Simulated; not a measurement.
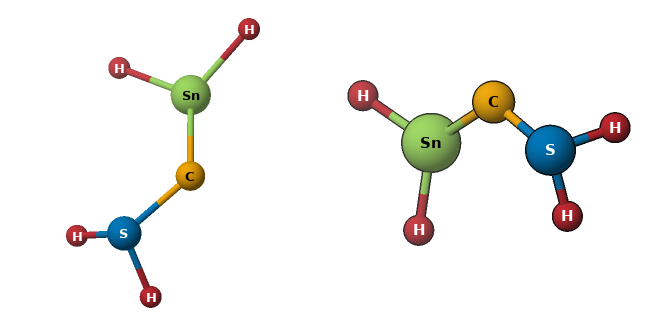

(Drawn from a calculation with the program.)

Both panels show the same species.

What does the picture show?

Formula CH4SSn. The point group is C1. Coordination, clear cases only: 1 C bent; 1 S trigonal pyramidal.

Time and hardware: the PBE0-D4/def2-TZVP run behind this (7 atoms in its input) took 74 s of wall time on 2 threads of Arm Neoverse V1. The host was shared, so the time is rough. The program was a development build.
